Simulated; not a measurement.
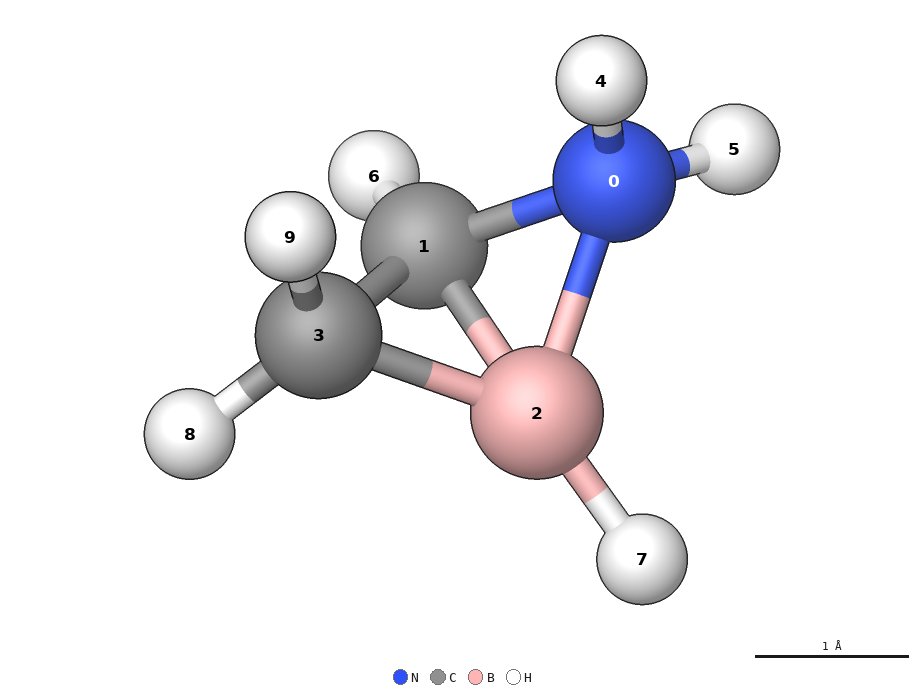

The structure as it stands in the input. Atoms are numbered from 0, in the order of the input.

Input file:

```yaml
crystal:
  periodic: [false, false, false]
  atoms:
    - {symbol: N, position_ang: [0.490515, 0.972339, 0.312796]}
    - {symbol: C, position_ang: [-0.517675, 0.282815, -0.518074]}
    - {symbol: B, position_ang: [0.787766, -0.467590, -0.317101]}
    - {symbol: C, position_ang: [-0.578445, -0.995473, 0.262649]}
    - {symbol: H, position_ang: [0.277007, 1.115734, 1.298769]}
    - {symbol: H, position_ang: [0.937474, 1.774588, -0.108951]}
    - {symbol: H, position_ang: [-1.212120, 0.826559, -1.141420]}
    - {symbol: H, position_ang: [1.799523, -0.785467, -0.850040]}
    - {symbol: H, position_ang: [-1.046604, -1.825956, -0.258399]}
    - {symbol: H, position_ang: [-0.854240, -0.948749, 1.322569]}
basis:
  gaussian: {orbitals: "6-31G*"}
hamiltonian: {xc: {name: BLYP}, dispersion: d4}
md: {timestep: 2 fs, n_steps: 50, ensemble: nvt_langevin, temperature: 1500, initial_velocities: maxwell_boltzmann, friction: 0.01, seed: 141}
```

It was started with:

```sh
dft run in.yaml --threads 2 --pin off --events-out ev --progress --plain --max-ram 4352MiB
```

Output (its end):

```
mean field -4333.09133542 eV, -159.2381695020 hartree, gradient 9.4e-6 eV, S^2 0.000000; 1 other end points of the search recorded, 0 dependent functions left out
the calculation of the forces begins
reference -4333.09159548 eV, -159.2381790589 hartree; 15, 15 occupied and 57, 57 virtual orbitals, 919 factors
md step    50: t =   100.00 fs  T =  1131.3 K  F+E_penalty+E_count = -4333.45015884 eV  E_kin = 1.462354 eV  (48 SCF iters, 11 dispersion substeps)
Total energy: -4333.45041890 eV, -159.2513655764 hartree
Atom 0 at     0.109772     1.034074    -0.077211 Å, force    -1.339963    -0.459218    -0.285673 eV/Å
Atom 1 at    -0.844155    -0.175187    -0.276759 Å, force     0.397260     0.180246     4.261478 eV/Å
Atom 2 at     0.408401    -0.491553     0.431894 Å, force     3.511553    -1.769523     0.129572 eV/Å
Atom 3 at    -0.862141    -0.573128     1.294255 Å, force    -1.050958    -0.928782     0.320573 eV/Å
Atom 4 at    -0.245270     1.675852     0.636372 Å, force    -0.103037     0.464780     0.097534 eV/Å
Atom 5 at     0.257780     1.533369    -0.959182 Å, force     0.615859    -0.255140    -0.084019 eV/Å
Atom 6 at    -1.457583    -0.481752    -1.022798 Å, force    -1.946175    -0.074859    -2.714213 eV/Å
Atom 7 at     1.393723    -1.248758     0.290732 Å, force    -0.545618     1.071912     0.010082 eV/Å
Atom 8 at    -1.169144    -1.657877     1.636406 Å, force     0.359562     1.833481    -1.128628 eV/Å
Atom 9 at    -1.207472     0.154291     2.075172 Å, force     0.101517    -0.062898    -0.606706 eV/Å
Dipole moment:    -0.169893     0.611069    -0.292249 e Å
```

The calculation finished and met its thresholds.

Run time: the run behind this (10 atoms in its input) took 1.9 min (wall time) on 2 threads of Intel Xeon at 2.5 GHz. The host was shared, and the program was a development build.
